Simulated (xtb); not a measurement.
## C7H6Cl2ORu: single-point calculation

C7H6Cl2ORu (Ru(C6H6)Cl2(CO)), computed with GFN2-xTB (xtb 6.7.1).

The geometry comes from this level: GFN2-xTB.

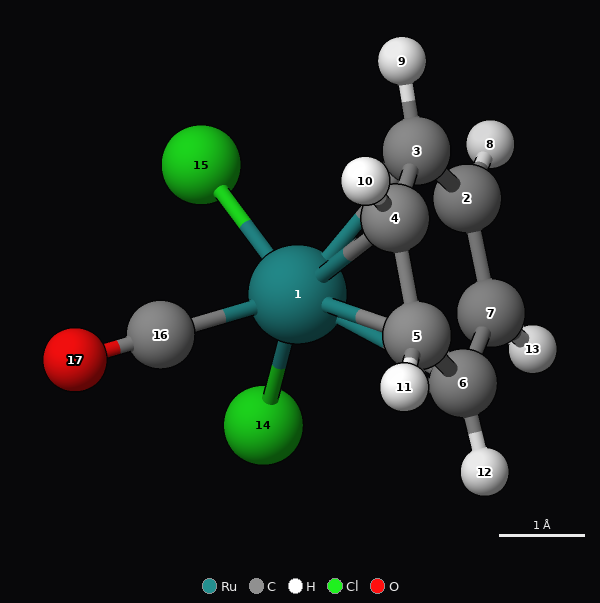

The input geometry (ball-and-stick view, seen at a tilt; atoms are numbered from 1 in the order of the input). Sticks mark near contacts. Bond lengths as drawn: Cl–Ru 2.33 Å, C–C 1.39 to 1.42 Å, C–H 1.08 Å, C–O 1.14 Å and C–Ru 1.84 to 2.34 Å.

## The input (coord)
```
$coord
     -0.014059562367     -0.027627795942     -1.861909356071  ru
      0.401717979573      2.848157420513      1.521380708414  c
     -2.048954447887      1.752002884663      1.593076917582  c
     -2.320734859130     -0.870332263958      1.812493017912  c
     -0.145905754082     -2.437482139110      1.782786523233  c
      2.271488596323     -1.355878494419      1.612503302143  c
      2.532932205665      1.312055745589      1.549594319454  c
      0.592523626376      4.887530956948      1.523024770142  h
     -3.697249162830      2.966775529356      1.659840941565  h
     -4.175160899748     -1.699865340885      2.078226305557  h
     -0.347539531580     -4.461397715845      2.038145214454  h
      3.940154558890     -2.539697425191      1.705307752124  h
      4.406425582880      2.140738445760      1.572667875436  h
      3.613534295509      0.126970698314     -4.355043929551  cl
     -1.584497560976      3.224269611098     -4.380177287009  cl
     -1.318858759638     -2.255747177705     -4.187859859306  c
     -2.105797409715     -3.610472939188     -5.664076113341  o
$end
```

## File detailed.inp
```
$scc
   guess=goedecker
$end
```

Run on 1 thread of Intel Xeon @ 2.70GHz, 189 GiB of memory available, shared host.

Launch command:
```bash
xtb coord --gfn 2 -I detailed.inp > run.log
```

## The program's output
```
* xtb version 6.7.1
   ID    Z sym.   atoms
    1   44 ru     1
    2    6 c      2-7, 16
    3    1 h      8-13
    4   17 cl     14, 15
    5    8 o      17

           -------------------------------------------------
          |                Calculation Setup                |
           -------------------------------------------------

          program call               : xtb coord --gfn 2 -I detailed.inp
          coordinate file            : coord
          omp threads                :                     1

molecular fragmentation (1/2 indicates fragments):
11111111111111122
# atoms in fragment 1/2:    15     2
 fragment masses (1/2) :      250.08       28.01
CMA distance (Bohr)    :   5.447
constraining FC (au)   :  0.0500

           -------------------------------------------------
          |                 G F N 2 - x T B                 |
           -------------------------------------------------

      * Hamiltonian:
        H0-scaling (s, p, d)           1.850000    2.230000    2.230000
        zeta-weighting                 0.500000
      * Dispersion:
        s8                             2.700000
        a1                             0.520000
        a2                             5.000000
        s9                             5.000000
      * Repulsion:
        kExp                           1.500000    1.000000
        rExp                           1.000000
      * Coulomb:
        alpha                          2.000000
        third order                    shell-resolved
        anisotropic                    true
        a3                             3.000000
        a5                             4.000000
        cn-shift                       1.200000
        cn-exp                         4.000000
        max-rad                        5.000000

          ...................................................
          :                      SETUP                      :
          :.................................................:
          :  # basis functions                  68          :
          :  # atomic orbitals                  65          :
          :  # shells                           31          :
          :  # electrons                        62          :
          :  max. iterations                   250          :
          :  Hamiltonian                  GFN2-xTB          :
          :  restarted?                      false          :
          :  GBSA solvation                  false          :
          :  PC potential                    false          :
          :  electronic temp.          300.0000000     K    :
          :  accuracy                    1.0000000          :
          :  -> integral cutoff          0.2500000E+02      :
          :  -> integral neglect         0.1000000E-07      :
          :  -> SCF convergence          0.1000000E-05 Eh   :
          :  -> wf. convergence          0.1000000E-03 e    :
          :  Broyden damping             0.4000000          :
          :  net charge                          0          :
          :  unpaired electrons                  0          :
          ...................................................

 iter      E             dE          RMSdq      gap      omega  full diag
   1    -32.7205765 -0.327206E+02  0.123E+01    1.48       0.0  T
   2    -27.3784159  0.534216E+01  0.186E+01    0.01       1.0  T
   3    -34.0622480 -0.668383E+01  0.731E+00    1.36       1.0  T
   4    -34.6145246 -0.552277E+00  0.440E+00    1.61       1.0  T
   5    -34.7746857 -0.160161E+00  0.258E+00    1.54       1.0  T
   6    -34.8318978 -0.572122E-01  0.939E-01    1.43       1.0  T
   7    -34.8345456 -0.264774E-02  0.367E-01    1.43       1.0  T
   8    -34.8347147 -0.169101E-03  0.220E-01    1.45       1.0  T
   9    -34.8348624 -0.147751E-03  0.127E-01    1.44       1.0  T
  10    -34.8348424  0.200062E-04  0.106E-01    1.44       1.0  T
  11    -34.8349082 -0.658155E-04  0.732E-02    1.44       1.0  T
  12    -34.8349596 -0.513413E-04  0.244E-02    1.44       1.0  T
  13    -34.8349598 -0.230616E-06  0.153E-02    1.44       1.6  T
  14    -34.8349610 -0.117722E-05  0.121E-02    1.44       2.0  T
  15    -34.8349627 -0.166744E-05  0.371E-03    1.44       6.5  T
  16    -34.8349626  0.946642E-07  0.377E-03    1.44       6.4  T
  17    -34.8349627 -0.931778E-07  0.237E-03    1.44      10.2  T
  18    -34.8349627 -0.616150E-07  0.124E-03    1.44      19.5  T
  19    -34.8349627 -0.301495E-08  0.706E-04    1.44      34.4  T
  20    -34.8349627 -0.411919E-08  0.353E-04    1.44      68.7  T

   *** convergence criteria satisfied after 20 iterations ***

         #    Occupation            Energy/Eh            Energy/eV
      -------------------------------------------------------------
         1        2.0000           -1.0458206             -28.4582
       ...           ...                  ...                  ...
        25        2.0000           -0.4197947             -11.4232
        26        2.0000           -0.4179400             -11.3727
        27        2.0000           -0.4118884             -11.2081
        28        2.0000           -0.3930653             -10.6959
        29        2.0000           -0.3863681             -10.5136
        30        2.0000           -0.3807040             -10.3595
        31        2.0000           -0.3723091             -10.1310 (HOMO)
        32                         -0.3194355              -8.6923 (LUMO)
        33                         -0.2932000              -7.9784
        34                         -0.2878213              -7.8320
        35                         -0.2642111              -7.1895
        36                         -0.2473792              -6.7315
       ...                                ...                  ...
        65                          2.0562957              55.9547
      -------------------------------------------------------------
                  HL-Gap            0.0528736 Eh            1.4388 eV
             Fermi-level           -0.3458723 Eh           -9.4117 eV

 SCC (total)                   0 d,  0 h,  0 min,  0.049 sec
 SCC setup                      ...        0 min,  0.000 sec (  0.359%)
 Dispersion                     ...        0 min,  0.000 sec (  0.329%)
 classical contributions        ...        0 min,  0.000 sec (  0.169%)
 integral evaluation            ...        0 min,  0.006 sec ( 12.039%)
 iterations                     ...        0 min,  0.030 sec ( 61.249%)
 molecular gradient             ...        0 min,  0.012 sec ( 25.291%)
 printout                       ...        0 min,  0.000 sec (  0.530%)

         :::::::::::::::::::::::::::::::::::::::::::::::::::::
         ::                     SUMMARY                     ::
         :::::::::::::::::::::::::::::::::::::::::::::::::::::
         :: total energy             -34.459499458233 Eh    ::
         :: gradient norm              0.000397932560 Eh/a0 ::
         :: HOMO-LUMO gap              1.438762589299 eV    ::
         ::.................................................::
         :: SCC energy               -34.834826586409 Eh    ::
         :: -> isotropic ES            0.032518005874 Eh    ::
         :: -> anisotropic ES         -0.004538534939 Eh    ::
         :: -> anisotropic XC          0.008071183886 Eh    ::
         :: -> dispersion             -0.020704434646 Eh    ::
         :: repulsion energy           0.375327128176 Eh    ::
         :: add. restraining           0.000000000000 Eh    ::
         :: total charge               0.000000000000 e     ::
         :::::::::::::::::::::::::::::::::::::::::::::::::::::

           -------------------------------------------------
          |                Property Printout                |
           -------------------------------------------------

    * Orbital Energies and Occupations

         #    Occupation            Energy/Eh            Energy/eV
      -------------------------------------------------------------
         1        2.0000           -1.0458206             -28.4582
       ...           ...                  ...                  ...
        19        2.0000           -0.4931350             -13.4189
        20        2.0000           -0.4929602             -13.4141
        21        2.0000           -0.4873775             -13.2622
        22        2.0000           -0.4863981             -13.2356
        23        2.0000           -0.4355082             -11.8508
        24        2.0000           -0.4250368             -11.5658
        25        2.0000           -0.4197947             -11.4232
        26        2.0000           -0.4179400             -11.3727
        27        2.0000           -0.4118884             -11.2081
        28        2.0000           -0.3930653             -10.6959
        29        2.0000           -0.3863681             -10.5136
        30        2.0000           -0.3807040             -10.3595
        31        2.0000           -0.3723091             -10.1310 (HOMO)
        32                         -0.3194355              -8.6923 (LUMO)
        33                         -0.2932000              -7.9784
        34                         -0.2878213              -7.8320
        35                         -0.2642111              -7.1895
        36                         -0.2473792              -6.7315
        37                         -0.2469301              -6.7193
        38                         -0.1787474              -4.8640
        39                          0.0504896               1.3739
        40                          0.0543458               1.4788
        41                          0.0625792               1.7029
        42                          0.0636889               1.7331
       ...                                ...                  ...
        65                          2.0562957              55.9547
      -------------------------------------------------------------
                  HL-Gap            0.0528736 Eh            1.4388 eV
             Fermi-level           -0.3458723 Eh           -9.4117 eV

     #   Z          covCN         q      C6AA      α(0)
     1  44 ru       6.847    -0.111   310.438    29.636
     2   6 c        3.586     0.016    20.978     6.642
     3   6 c        3.634     0.016    20.696     6.547
     4   6 c        3.611     0.007    20.964     6.611
     5   6 c        3.643     0.008    20.790     6.555
     6   6 c        3.646     0.010    20.740     6.545
     7   6 c        3.584     0.021    20.910     6.634
     8   1 h        0.925     0.079     1.989     2.205
     9   1 h        0.925     0.082     1.958     2.188
    10   1 h        0.925     0.076     2.019     2.222
    11   1 h        0.925     0.076     2.019     2.222
    12   1 h        0.925     0.081     1.966     2.193
    13   1 h        0.925     0.081     1.971     2.195
    14  17 cl       0.835    -0.268   107.613    15.870
    15  17 cl       0.835    -0.272   107.749    15.880
    16   6 c        1.791     0.201    26.446     8.312
    17   8 o        0.857    -0.104    16.568     5.457

 Mol. C6AA /au·bohr⁶  :       6937.958160
 Mol. C8AA /au·bohr⁸  :     284461.647167
 Mol. α(0) /au        :        127.912617

Wiberg/Mayer (AO) data.
largest (>0.10) Wiberg bond orders for each atom

 ---------------------------------------------------------------------------
     #   Z sym  total        # sym  WBO       # sym  WBO       # sym  WBO
 ---------------------------------------------------------------------------
     1  44 ru   5.648 --    16 c    1.433    14 cl   1.009    15 cl   1.003
                            17 o    0.338     6 c    0.338     3 c    0.325
                             5 c    0.317     4 c    0.286     2 c    0.264
                             7 c    0.247
     2   6 c    3.991 --     7 c    1.407     3 c    1.245     8 h    0.951
                             1 ru   0.264
     3   6 c    3.992 --     4 c    1.353     2 c    1.245     9 h    0.950
                             1 ru   0.325
     4   6 c    3.991 --     3 c    1.353     5 c    1.265    10 h    0.951
                             1 ru   0.286
     5   6 c    3.992 --     6 c    1.330     4 c    1.265    11 h    0.950
                             1 ru   0.317
     6   6 c    3.992 --     5 c    1.330     7 c    1.255    12 h    0.949
                             1 ru   0.338
     7   6 c    3.990 --     2 c    1.407     6 c    1.255    13 h    0.951
                             1 ru   0.247
     8   1 h    0.994 --     2 c    0.951
     9   1 h    0.993 --     3 c    0.950
    10   1 h    0.993 --     4 c    0.951
    11   1 h    0.993 --     5 c    0.950
    12   1 h    0.992 --     6 c    0.949
    13   1 h    0.993 --     7 c    0.951
    14  17 cl   1.146 --     1 ru   1.009
    15  17 cl   1.142 --     1 ru   1.003
    16   6 c    3.697 --    17 o    2.175     1 ru   1.433
    17   8 o    2.558 --    16 c    2.175     1 ru   0.338
 ---------------------------------------------------------------------------

Topologies differ in total number of bonds
Writing topology from bond orders to xtbtopo.mol

molecular dipole:
                 x           y           z       tot (Debye)
 q only:       -0.476      -0.800       3.275
   full:       -0.422      -0.671       4.125      10.677
molecular quadrupole (traceless):
                xx          xy          yy          xz          yz          zz
 q only:        4.534       1.547       6.107       3.308       5.705     -10.641
  q+dip:        5.909       3.046       9.145       3.614       6.148     -15.054
   full:        5.205       2.541       7.814       3.110       5.284     -13.020

           -------------------------------------------------
          | TOTAL ENERGY              -34.459499458233 Eh   |
          | GRADIENT NORM               0.000397932560 Eh/α |
          | HOMO-LUMO GAP               1.438762589299 eV   |
           -------------------------------------------------

------------------------------------------------------------------------
------------------------------------------------------------------------
 total:
 *  cpu-time:     0 d,  0 h,  0 min,  0.069 sec
 * ratio c/w:     0.999 speedup
 SCF:
 *  cpu-time:     0 d,  0 h,  0 min,  0.049 sec
 * ratio c/w:     1.000 speedup
```

## Standard error
```
normal termination of xtb
```

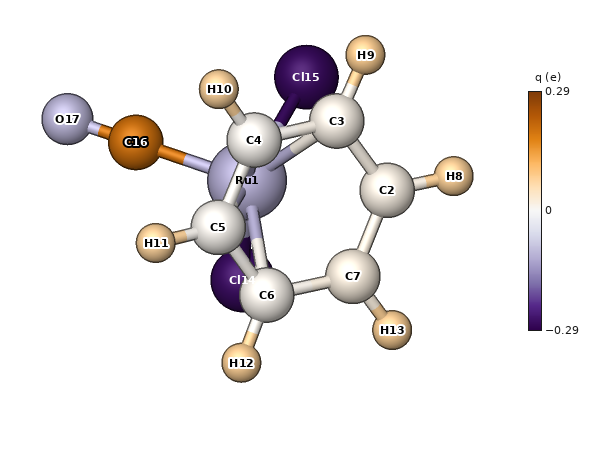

Mulliken charges, as the colour of each atom (ball-and-stick view, seen at a tilt; atoms are numbered from 1 in the order of the input). By element: Ru −0.11, C +0.01 to +0.20, H +0.08, Cl −0.27 and O −0.10 e.

## Key numbers

| quantity | value |
| --- | --- |
| outcome | converged |
| electrons treated | 62 |
| total energy | −34.459499 hartree |
| dispersion energy | −0.020704 hartree |
| basis functions | 68 |
| HOMO | −10.13 eV |
| LUMO | −8.69 eV |
| dipole moment | 10.68 D |
| peak memory | 0.071 GiB |
